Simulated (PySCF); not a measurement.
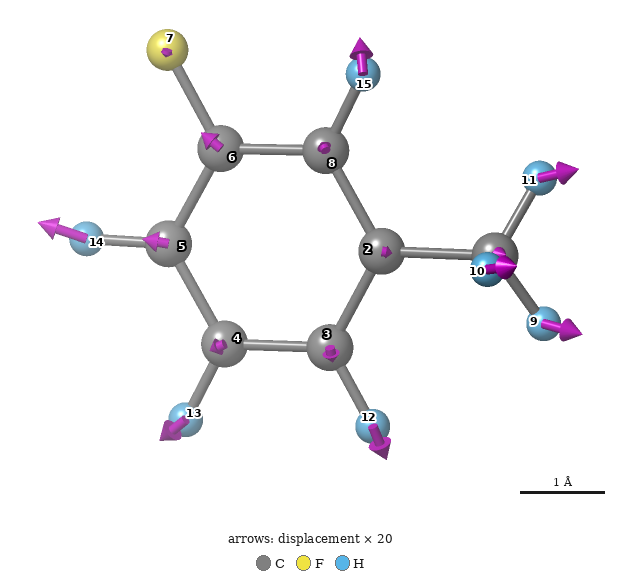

This is a relaxation of C$_{7}$H$_{7}$F. The starting structure is drawn; purple arrows show the displacements, magnified 20 times. The two geometries are superimposed by the best rigid fit.

A ball-and-stick model, seen at a tilt.

The start comes from GFN2-xTB.

Level of theory: PySCF, PBE0-D3(BJ)/def2-SVP geometry optimisation, gas phase. 

**Atoms of which element are displaced furthest, and by how much?**

Hydrogen: up to 0.031 Å, against 0.016 Å for carbon.

**Describe the change and its energy.**

The energy falls by 0.042 eV in 4 geometry steps. Largest force component: 0.9 eV/Å at the start, 0.0073 eV/Å at the end. The atom that moves furthest after the best rigid fit is an H atom (0.031 Å). By element the largest moves are H 0.031 Å, C 0.016 Å, F 0.005 Å. Near-neighbour distances that change, for instance: C–F 1.352 → 1.334 Å, C–H 1.078 → 1.091 Å, C–C 1.389 → 1.399 Å.

Cost: the PBE0-D3(BJ)/def2-SVP geometry optimisation behind this (15 atoms in its input) took 43 s of wall time on one thread (processor not recorded).
